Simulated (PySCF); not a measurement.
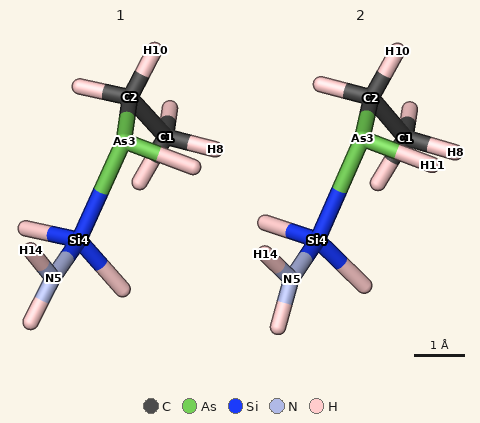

Two geometries of C$_{2}$H$_{10}$AsNSi, drawn at one scale. One is the start of a relaxation, the other its converged end. A stick model, seen from a free direction.

Method: PBE0-D3(BJ)/def2-SVP geometry optimisation, gas phase (PySCF). 

### Which one is relaxed?

Structure 2 is the relaxed one. The start comes from GFN2-xTB. The largest move after the best rigid fit is that of an H atom, 0.19 Å. Largest moves by element: H 0.19 Å, As 0.06 Å, N 0.04 Å, Si 0.04 Å, C 0.03 Å. Some distances before and after: As–Si 2.328 → 2.364 Å, H–Si 1.470 → 1.496 Å, H–Si 1.485 → 1.508 Å, As–H 1.507 → 1.526 Å. Bond angles that change, for instance: As–Si–H 110.8° → 105.4°, N–Si–H 103.3° → 107.0°, As–Si–H 118.8° → 115.7°. The energy falls by 8.81 kJ/mol in 7 geometry steps. The run took roughly 60 core-seconds on a shared host.
